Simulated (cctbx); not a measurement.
# Structure factors of SnIr: free atoms against the crystal

SnIr in the hexagonal space group P6₃/mmc; a = 3.165 Å and c = 8.370 Å. Static structure factors of the conventional cell, from a PBE density from GPAW (a 450 eV cutoff and 8 × 8 × 3 k-points), are set against those of free spherical atoms at the same places. The cell and the atoms were relaxed with PBE first. The right panel gives the relative changes of the structure factors for X-rays and for electrons, without the weakest reflections.

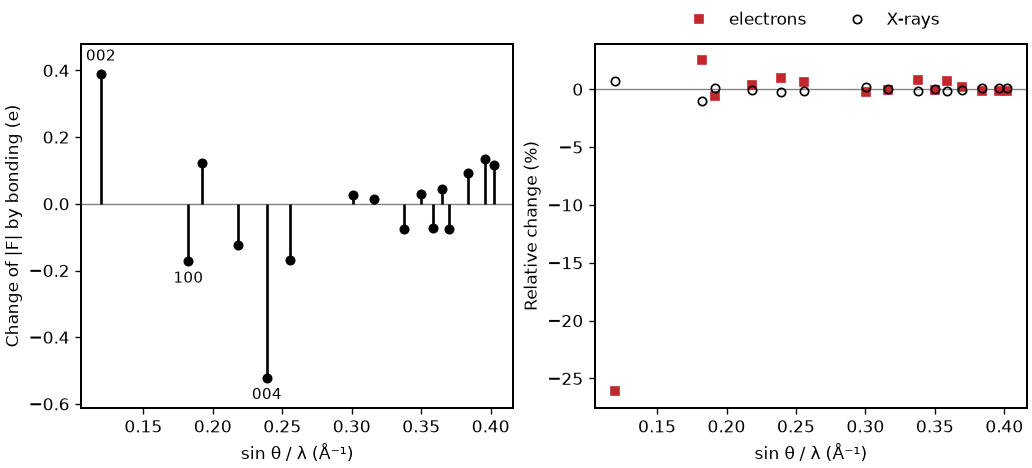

Among the reflections shown the largest change is on 004: |F| goes from 200.38 to 199.85 e, a change of −0.3 %. Past 0.26 Å⁻¹ no reflection shown changes by more than 0.17 e. The outer electrons, which bonding moves, are spread out in space, so they scatter to low angles; the compact cores rule the rest. Electrons feel the nuclei and the electrons together, and at low angles the two nearly cancel, so the same change of density weighs more: for electrons the structure factor of 002 changes by −26.1 %, for X-rays by 0.7 %.

The run says nothing on whether this crystal structure is the stable one.

Unless a measurement is named, the values are calculated.

Wall times in the study that this comes from, which may hold more runs than are used here (SnIr), on shared hosts:

| program | run | level | atoms | k-mesh | cutoff | hardware | wall time |
| --- | --- | --- | --- | --- | --- | --- | --- |
| GPAW | SCF and density | PBE | 4 | 8×8×3 | 450 eV | 4 MPI ranks of Arm Neoverse N1 | 20 s |
| cctbx | structure factors | – | – | – | – | 1 thread of Arm Neoverse N1 | 0.48 s |

Each time is that of one step. Some steps read the files of earlier runs, which need not all be listed here.
